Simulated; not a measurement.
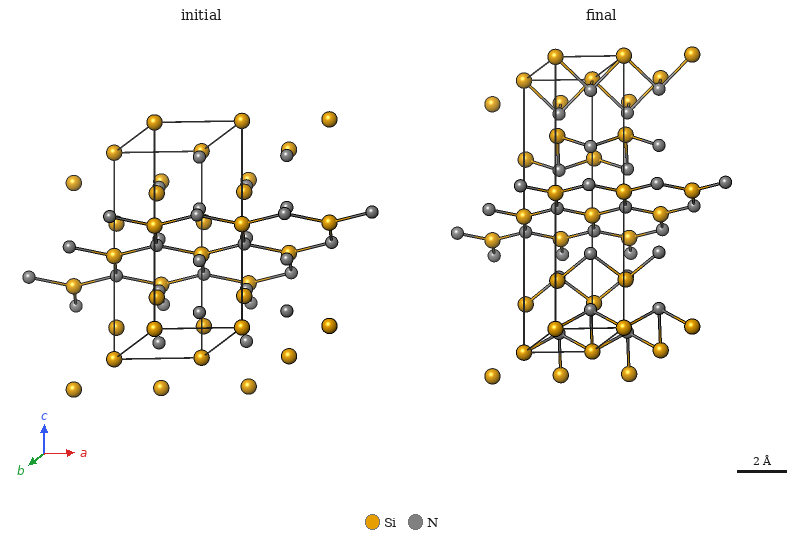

The structure of crystalline Si₄N₅ (a generated structure, set up in P-6m2) (coarse preliminary run) before (left) and after (right) a relaxation, at one scale.

A ball-and-stick model of the cell of the calculation, repeated 2 × 2 × 1 with one cell outlined, seen from a free direction.

Computed with DFT PBE, scalar-relativistic, plane waves, PAW.

Input
```yaml
crystal:
  lattice:
    - [3.61956848, 0.0, 0.0]
    - [-1.80978424, 3.13463825, 0.0]
    - [0.0, 0.0, 9.27606504]
  atoms:
    - { symbol: Si, position: [0.33333333, 0.66666667, 0.247791] }
    - { symbol: Si, position: [0.33333333, 0.66666667, 0.752209] }
    - { symbol: Si, position: [0.0, 0.0, 0.5] }
    - { symbol: Si, position: [0.0, 0.0, 0.0] }
    - { symbol: "N", position: [0.66666667, 0.33333333, 0.37491899] }
    - { symbol: "N", position: [0.66666667, 0.33333333, 0.87639701] }
    - { symbol: "N", position: [0.66666667, 0.33333333, 0.62508101] }
    - { symbol: "N", position: [0.66666667, 0.33333333, 0.12360299] }
    - { symbol: "N", position: [0.33333333, 0.66666667, 0.5] }
basis:
  ecutwfc: 420
kpoints:
  mp_grid: { grid: [6, 6, 2] }
hamiltonian:
  xc: pbe
scf:
  occupations: { method: gaussian, width: 0.1 }
  lower_state_search: "off"
output:
  forces: true
  stress: true
  eigenvalues: true
relax:
  adjacent_minimum: "off"
  f_tol: 0.04
  max_steps: 70
  cell: { stress_tol: 0.4 }
```

Run as
```bash
dft run input.yaml --threads 1 --pin off --max-ram 2560MiB --backend cpu --events-out ev --progress --plain --runs-dir out
```

**Describe what moved and what it gained.**

The largest moves relative to the cell, 0.87 Å, are those of N5 and N7. N7 goes along +c. By element the largest moves are N 0.87 Å, Si 0.17 Å. The drawn cell changes as follows: a = b 3.620 → 2.829 Å (−21.8 %), c 9.276 → 12.219 Å (+31.7 %); the volume changes by −19.5 %. Some distances before and after: Si1–N9 2.340 → 3.250 Å, Si1–Si1 3.620 → 2.829 Å, Si1–N5 2.400 → 1.841 Å, Si3–N5 2.390 → 2.904 Å. New near contacts form: Si1–N5 (2.40 → 1.84 Å), Si2–N7 (2.40 → 1.84 Å). The space group stays P-6m2 (No. 187). The energy falls by 1537 meV per atom in 14 accepted moves (18 points after the start). The largest force component goes from 2.6 to 0.0011 eV/Å. Pressure: −16.97 GPa at the start and 0.00 GPa at the end. The line search rejected the trial step at point 7 of the run, counted from 0. At 3 points the geometry stayed and the basis and grid were re-selected for the new cell (energy shift of 43.9 meV per atom at most each time).

Time and hardware: the PBE cell relaxation behind this (9 atoms in its input) took 1.7 min on one thread of Intel Xeon Platinum 8488C (Sapphire Rapids), with a peak memory of 0.37 GiB. The host was shared with other jobs. The program was a development build.
